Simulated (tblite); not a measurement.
## Geometry relaxation, with input and output: C₅H₁₃NSSi

- system: C₅H₁₃NSSi
- method: GFN2-xTB geometry optimisation, gas phase (tblite 0.8.0)

It belongs to a series of runs on one base structure; here: H on C replaced by NMe2.

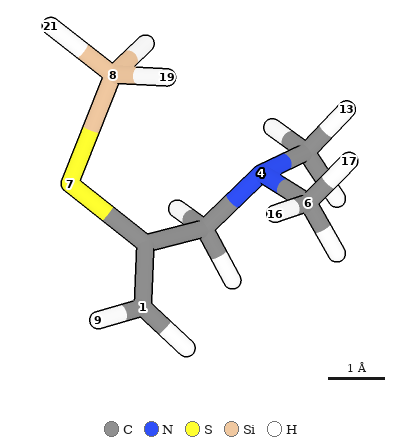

The starting structure (stick view, seen at a tilt; atoms are numbered from 1 in the order of the input).

Key numbers:

| quantity | value |
| --- | --- |
| outcome | converged |
| total energy | −686.7153 eV |
| hardware | 1 CPU thread, shared host |
| wall time | 2 s |
| peak memory | 0.18 GiB |

Input file:
```
{"job": {"kind": "relax", "xc": "GFN2-xTB", "basis": "xTB"}, "charge": 0, "multiplicity": 1}
C      1.402700    -2.262700    -0.353100
C      0.864700    -1.341400     0.472700
C     -0.574000    -0.908900     0.365500
N     -0.770300     0.457100    -0.199500
C     -2.160800     0.873200    -0.004600
C     -0.418300     0.505700    -1.613500
S      1.848700    -0.825200     1.830800
Si     1.809900     1.326000     1.874700
H      2.415400    -2.629000    -0.238400
H      0.814300    -2.666500    -1.173300
H     -1.153700    -1.636800    -0.234500
H     -1.024200    -0.955700     1.371400
H     -2.306300     1.897000    -0.374700
H     -2.419400     0.893000     1.048700
H     -2.867900     0.224800    -0.530100
H      0.645400     0.286700    -1.751300
H     -0.570200     1.520400    -2.001200
H     -1.005800    -0.197200    -2.214700
H      2.150300     1.867000     0.536700
H      0.484100     1.797900     2.354000
H      2.826300     1.791700     2.844400
```

The first line tells a small driver script what to run in tblite; the rest is the geometry in Å.

Launched with:
```bash
OMP_NUM_THREADS=1 python <driver script> task.json out
```

Log:
```
step      E/eV     max force
  0    -686.33865    1.580
  1    -686.39486    0.948
  2    -686.42461    0.333
  3    -686.44082    0.303
  4    -686.45945    0.349
  5    -686.47190    0.331
  6    -686.48053    0.218
  7    -686.48620    0.167
  8    -686.49098    0.167
  9    -686.49467    0.213
 10    -686.49862    0.219
 11    -686.50393    0.194
 12    -686.51052    0.256
 13    -686.51687    0.246
 14    -686.52153    0.166
 15    -686.52470    0.166
 16    -686.52767    0.186
 17    -686.53111    0.169
 18    -686.53479    0.176
 19    -686.53888    0.181
 20    -686.54419    0.227
 21    -686.55134    0.314
 22    -686.55980    0.315
 23    -686.56778    0.217
 24    -686.57352    0.191
 25    -686.57795    0.171
 26    -686.58393    0.268
 27    -686.59140    0.278
 28    -686.59769    0.172
 29    -686.60184    0.167
 30    -686.60479    0.159
 31    -686.60768    0.151
 32    -686.61117    0.159
 33    -686.61427    0.138
 34    -686.61635    0.114
 35    -686.61781    0.096
 36    -686.61946    0.094
 37    -686.62169    0.119
 38    -686.62402    0.126
 39    -686.62592    0.100
 40    -686.62755    0.101
 41    -686.62949    0.105
 42    -686.63208    0.121
 43    -686.63525    0.137
 44    -686.63864    0.126
 45    -686.64195    0.153
 46    -686.64544    0.190
 47    -686.64964    0.198
 48    -686.65393    0.148
 49    -686.65734    0.140
 50    -686.66052    0.121
 51    -686.66341    0.131
 52    -686.66579    0.124
 53    -686.66829    0.110
 54    -686.67070    0.101
 55    -686.67303    0.098
 56    -686.67483    0.077
 57    -686.67592    0.075
 58    -686.67675    0.068
 59    -686.67760    0.076
 60    -686.67852    0.075
 61    -686.67944    0.060
 62    -686.68023    0.057
 63    -686.68098    0.063
 64    -686.68188    0.091
 65    -686.68287    0.098
 66    -686.68382    0.075
 67    -686.68473    0.067
 68    -686.68576    0.058
 69    -686.68700    0.085
 70    -686.68829    0.077
 71    -686.68932    0.079
 72    -686.69009    0.060
 73    -686.69077    0.066
 74    -686.69158    0.083
 75    -686.69263    0.078
 76    -686.69348    0.060
 77    -686.69413    0.059
 78    -686.69472    0.070
 79    -686.69534    0.059
 80    -686.69601    0.061
 81    -686.69659    0.067
 82    -686.69712    0.078
 83    -686.69769    0.056
 84    -686.69855    0.061
 85    -686.69986    0.102
 86    -686.70101    0.104
 87    -686.70216    0.082
 88    -686.70310    0.086
 89    -686.70402    0.081
 90    -686.70492    0.068
 91    -686.70580    0.064
 92    -686.70659    0.070
 93    -686.70730    0.056
 94    -686.70799    0.070
 95    -686.70866    0.064
 96    -686.70924    0.045
 97    -686.70975    0.043
 98    -686.71025    0.054
 99    -686.71082    0.063
100    -686.71142    0.055
101    -686.71205    0.057
102    -686.71259    0.059
103    -686.71305    0.048
104    -686.71332    0.037
105    -686.71354    0.032
106    -686.71373    0.031
107    -686.71395    0.030
108    -686.71414    0.028
109    -686.71427    0.021
110    -686.71435    0.022
111    -686.71442    0.018
112    -686.71450    0.018
113    -686.71459    0.022
114    -686.71470    0.028
115    -686.71480    0.022
116    -686.71489    0.015
117    -686.71495    0.014
118    -686.71499    0.012
119    -686.71502    0.011
120    -686.71504    0.012
121    -686.71507    0.012
122    -686.71510    0.011
123    -686.71514    0.013
124    -686.71519    0.014
125    -686.71523    0.014
126    -686.71526    0.011
127    -686.71528    0.009
```

Trajectory as extended XYZ (Å, eV, eV/Å), 5 of the 128 frames kept, from step=0 to step=127:
```
21
Properties=species:S:1:pos:R:3:forces:R:3 step=0 energy=-686.33865
C     1.4027   -2.2627   -0.3531   -0.5920   0.6630   0.3580
C     0.8647   -1.3414    0.4727    0.1530  -0.9730  -1.2360
C    -0.5740   -0.9089    0.3655   -0.3260   0.5190  -0.1010
N    -0.7703    0.4571   -0.1995   -0.1020  -0.4370   0.3840
C    -2.1608    0.8732   -0.0046    0.3260   0.3390  -0.1980
C    -0.4183    0.5057   -1.6135    0.2650   0.2390   0.1840
S     1.8487   -0.8252    1.8308    0.2660   0.2510   0.5050
Si    1.8099    1.3260    1.8747   -0.3670   0.7870  -0.1490
H     2.4154   -2.6290   -0.2384   -0.2780   0.1820  -0.0020
H     0.8143   -2.6665   -1.1733    0.2120   0.0490   0.2500
H    -1.1537   -1.6368   -0.2345    0.2920  -0.0410  -0.0960
H    -1.0242   -0.9557    1.3714    0.2180   0.3300  -0.1670
H    -2.3063    1.8970   -0.3747    0.2240  -0.2460  -0.0430
H    -2.4194    0.8930    1.0487    0.1300  -0.1640   0.1680
H    -2.8679    0.2248   -0.5301   -0.0930  -0.1480  -0.0650
H     0.6454    0.2867   -1.7513   -0.1640  -0.1510   0.1790
H    -0.5702    1.5204   -2.0012   -0.1370  -0.1940   0.2000
H    -1.0058   -0.1972   -2.2147   -0.0590  -0.0550  -0.0730
H     2.1503    1.8670    0.5367   -0.1610  -0.2930   0.3820
H     0.4841    1.7979    2.3540    0.4080  -0.2410  -0.2360
H     2.8263    1.7917    2.8444   -0.2130  -0.4170  -0.2430
21
Properties=species:S:1:pos:R:3:forces:R:3 step=32 energy=-686.61117
C     1.3848   -2.2267   -0.4528   -0.0200  -0.0250   0.0310
C     0.8419   -1.4214    0.4489    0.0380  -0.0280  -0.0030
C    -0.5836   -0.9528    0.4343    0.0880  -0.0620   0.0080
N    -0.6550    0.4137   -0.0680    0.0150  -0.0870   0.0170
C    -1.9941    0.9398    0.1005    0.0200   0.0190   0.0000
C    -0.2504    0.4836   -1.4592   -0.0120   0.0060   0.0050
S     1.8083   -0.7955    1.7968   -0.0250   0.0470  -0.0210
Si    1.4421    1.3302    1.6286   -0.0820  -0.1230  -0.0590
H     2.4190   -2.5245   -0.3851   -0.0990   0.0290  -0.0270
H     0.8091   -2.6179   -1.2790    0.0400  -0.0280   0.1080
H    -1.2128   -1.6434   -0.1606    0.1150   0.0690   0.0080
H    -0.9531   -0.9529    1.4658   -0.0320  -0.0040  -0.0750
H    -2.0276    1.9527   -0.2923   -0.0260   0.0780   0.0180
H    -2.2485    0.9613    1.1584   -0.0050   0.0150   0.0280
H    -2.7438    0.3330   -0.4266   -0.0270   0.0000  -0.0170
H     0.7725    0.1237   -1.5560   -0.0220   0.0200  -0.0310
H    -0.2962    1.5193   -1.7903    0.0280   0.0200  -0.0030
H    -0.8987   -0.1224   -2.1081   -0.0120  -0.0060  -0.0180
H     1.8001    1.7089    0.2744   -0.0320   0.0600  -0.0220
H     0.1242    1.7084    2.1102    0.0070  -0.0130   0.0220
H     2.4530    1.8000    2.5699    0.0410   0.0130   0.0320
21
Properties=species:S:1:pos:R:3:forces:R:3 step=64 energy=-686.68188
C     1.3812   -2.4696   -0.3456    0.0010   0.0320  -0.0260
C     0.8962   -1.4747    0.3850   -0.0140   0.0110   0.0220
C    -0.5271   -1.0005    0.3294   -0.0040   0.0300   0.0090
N    -0.5816    0.4002   -0.0636    0.0390   0.0430   0.0400
C    -1.8774    0.9970    0.1966    0.0050   0.0010  -0.0180
C    -0.2200    0.5481   -1.4614    0.0100   0.0020   0.0110
S     1.9186   -0.6449    1.5575   -0.0100   0.0260  -0.0530
Si    1.2186    1.4015    1.5188    0.0450  -0.0200   0.0760
H     2.4074   -2.7756   -0.2517   -0.0030  -0.0100   0.0020
H     0.7735   -3.0042   -1.0557   -0.0420  -0.0200   0.0250
H    -1.1040   -1.6381   -0.3589   -0.0050  -0.0130  -0.0100
H    -0.9639   -1.0892    1.3287    0.0140  -0.0080   0.0230
H    -1.8343    2.0537   -0.0655   -0.0160  -0.0120   0.0130
H    -2.1169    0.9130    1.2556   -0.0070  -0.0080  -0.0160
H    -2.6784    0.5216   -0.3846    0.0000  -0.0200  -0.0110
H     0.7551    0.0924   -1.6254    0.0010   0.0020  -0.0350
H    -0.1635    1.6050   -1.7204   -0.0080  -0.0110   0.0380
H    -0.9545    0.0638   -2.1194    0.0260  -0.0050  -0.0220
H     1.4324    2.0290    0.2274    0.0020  -0.0050  -0.0080
H    -0.0308    1.5629    2.2477   -0.0130  -0.0260  -0.0420
H     2.2606    1.9255    2.4153   -0.0220   0.0120  -0.0190
21
Properties=species:S:1:pos:R:3:forces:R:3 step=95 energy=-686.70866
C     1.2870   -2.5843   -0.3035    0.0060   0.0030   0.0350
C     0.9371   -1.4607    0.3108    0.0090  -0.0070   0.0080
C    -0.4734   -0.9571    0.3484   -0.0130   0.0250  -0.0110
N    -0.5470    0.4408   -0.0497   -0.0540  -0.0050  -0.0340
C    -1.8822    0.9692    0.1549   -0.0300   0.0190   0.0200
C    -0.1488    0.6119   -1.4361    0.0070  -0.0250  -0.0010
S     2.1144   -0.5069    1.2051   -0.0080   0.0180  -0.0320
Si    1.1730    1.4220    1.5017   -0.0080  -0.0080  -0.0100
H     2.2982   -2.9446   -0.2752    0.0280   0.0090  -0.0200
H     0.5640   -3.1861   -0.8269   -0.0080  -0.0060  -0.0130
H    -1.1067   -1.5939   -0.2895   -0.0020   0.0010   0.0050
H    -0.8353   -1.0324    1.3804   -0.0240   0.0080  -0.0180
H    -1.8906    2.0359   -0.0650    0.0380  -0.0110  -0.0110
H    -2.1757    0.8305    1.1936   -0.0160   0.0110   0.0210
H    -2.6211    0.4709   -0.4882    0.0240   0.0080   0.0260
H     0.8495    0.2013   -1.5762    0.0080   0.0100  -0.0210
H    -0.1327    1.6746   -1.6799   -0.0030  -0.0530   0.0140
H    -0.8396    0.1019   -2.1217    0.0340   0.0080   0.0120
H     1.2427    2.2498    0.3078   -0.0130  -0.0010   0.0210
H    -0.0282    1.3177    2.3188    0.0220  -0.0010  -0.0120
H     2.2066    1.9562    2.4006    0.0020  -0.0020   0.0210
21
Properties=species:S:1:pos:R:3:forces:R:3 step=127 energy=-686.71528
C     1.2760   -2.6138   -0.2753   -0.0030   0.0000   0.0020
C     0.9406   -1.4571    0.2835   -0.0020   0.0020  -0.0050
C    -0.4715   -0.9536    0.3415    0.0010  -0.0010  -0.0030
N    -0.5414    0.4428   -0.0568   -0.0020  -0.0020  -0.0020
C    -1.8672    0.9917    0.1522   -0.0020   0.0000   0.0010
C    -0.1347    0.6060   -1.4415    0.0020   0.0010   0.0000
S     2.1596   -0.4395    1.0411    0.0010   0.0000   0.0040
Si    1.1462    1.4163    1.5044   -0.0030   0.0000   0.0040
H     2.2944   -2.9570   -0.2768   -0.0070   0.0020   0.0000
H     0.5393   -3.2535   -0.7310   -0.0030   0.0000   0.0000
H    -1.1113   -1.5890   -0.2912    0.0040  -0.0060  -0.0020
H    -0.8307   -1.0287    1.3743    0.0090   0.0010   0.0000
H    -1.8553    2.0542   -0.0859    0.0030  -0.0030   0.0000
H    -2.1537    0.8762    1.1962   -0.0010   0.0010   0.0010
H    -2.6183    0.4956   -0.4760   -0.0020   0.0000   0.0040
H     0.8770    0.2253   -1.5693    0.0020  -0.0020  -0.0040
H    -0.1464    1.6640   -1.6985    0.0030   0.0010  -0.0040
H    -0.8013    0.0673   -2.1272    0.0010   0.0010   0.0030
H     1.1219    2.3404    0.3823   -0.0020   0.0020  -0.0050
H    -0.0145    1.1932    2.3538    0.0000   0.0000   0.0010
H     2.1825    1.9362    2.4099    0.0010   0.0020   0.0060
```

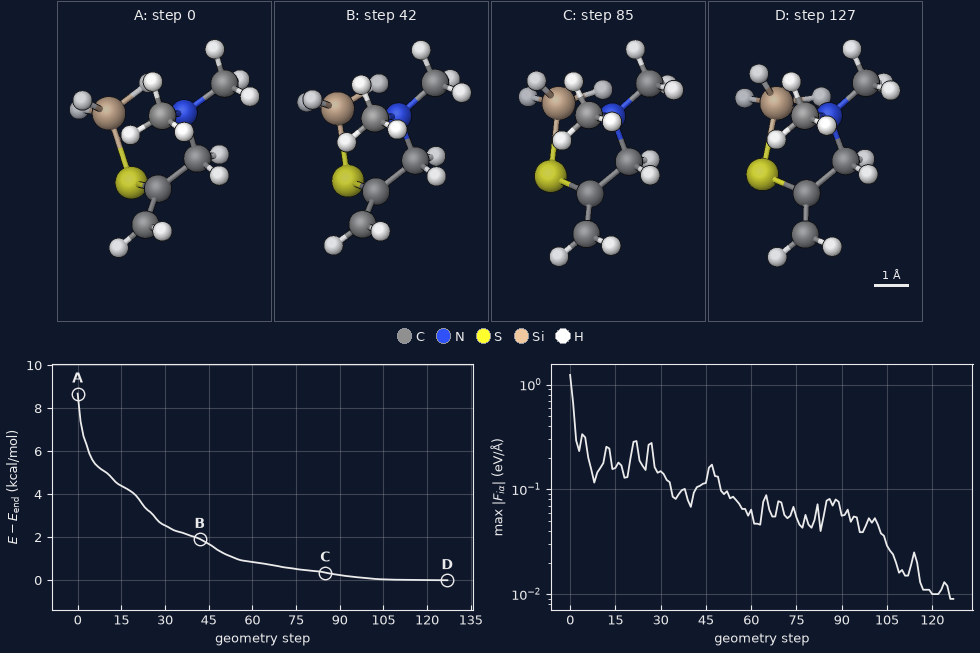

Frames of the relaxation (ball-and-stick view, seen at a tilt) above the curves, on which the letters mark them (steps are counted from 0).

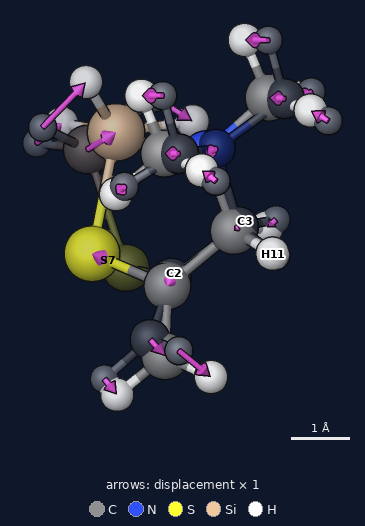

Start (faint) and end (solid) with the displacements as pink arrows, at true length (ball-and-stick view, seen at a tilt). The two geometries are laid on each other by the best rigid fit. After 127 geometry steps the energy has fallen by 8.69 kcal/mol. The largest force component goes from 1.2 to 0.009 eV/Å. The largest move after the best rigid fit is that of H19, 1.14 Å. Largest moves by element: H 1.14 Å, S 0.94 Å, Si 0.76 Å, C 0.39 Å, N 0.27 Å. Among the contacts that change: C3–N4 1.491 → 1.454 Å, Si8–H20 1.487 → 1.455 Å, Si8–H19 1.483 → 1.454 Å, C1–C2 1.349 → 1.328 Å. Among the angles that change: S7–Si8–H21 108.4° → 96.0°, H19–Si8–H20 112.3° → 122.3°, C3–C2–S7 120.4° → 116.2°. (Atoms are counted from 1 in the order of the input.)

Hardware: one thread of Arm Neoverse N1. The machine was shared with other jobs.
